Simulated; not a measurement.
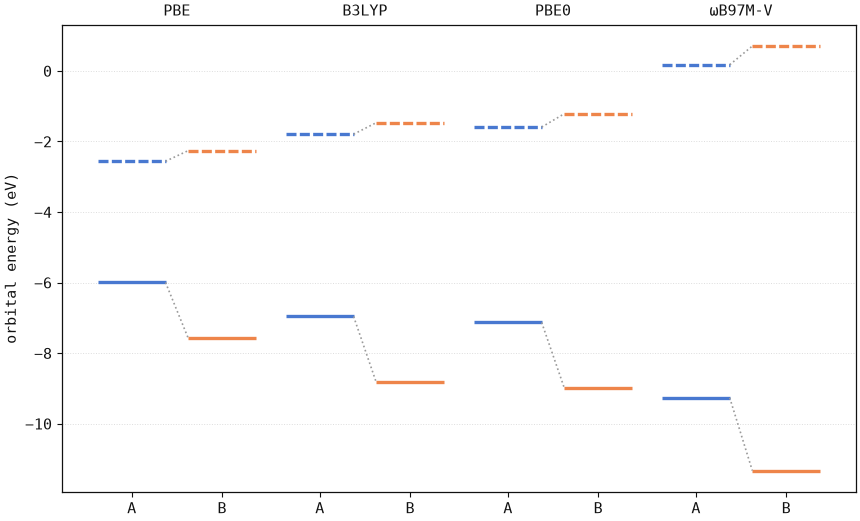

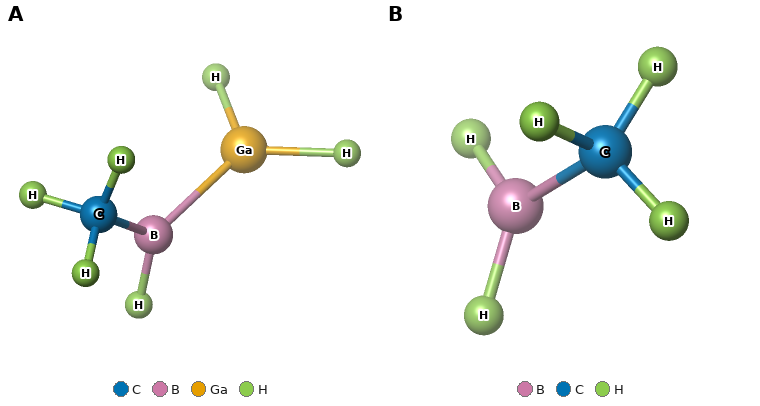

One change: A, CH₆BGa (SMILES C[BH][GaH2]), becomes B, CH₅B (SMILES BC). GaH₂ on B is replaced by H. HOMO (solid) and LUMO (dashed) computed in def2-TZVPP at PBE0-D4/def2-TZVP geometries, both minima by their frequencies, gas phase. Empty levels above zero depend strongly on the basis.

Question: What does the change do to HOMO and LUMO?

Answer: PBE: the HOMO falls by 1.57 eV, the LUMO rises by 0.30 eV, and the separation goes from 3.44 to 5.31 eV. B3LYP: the HOMO falls by 1.86 eV, the LUMO rises by 0.33 eV, and the separation goes from 5.17 to 7.35 eV. PBE0: the HOMO falls by 1.85 eV, the LUMO rises by 0.38 eV, and the separation goes from 5.54 to 7.77 eV. ωB97M-V: the HOMO falls by 2.06 eV, the LUMO rises by 0.53 eV, and the separation goes from 9.44 to 12.04 eV.

Question: Do the functionals agree on the effect?

Answer: They agree on the direction for both levels; the HOMO shift lies between −2.06 and −1.57 eV and the LUMO shift between 0.30 and 0.53 eV, while the separations themselves differ by up to 6.7 eV between functionals.
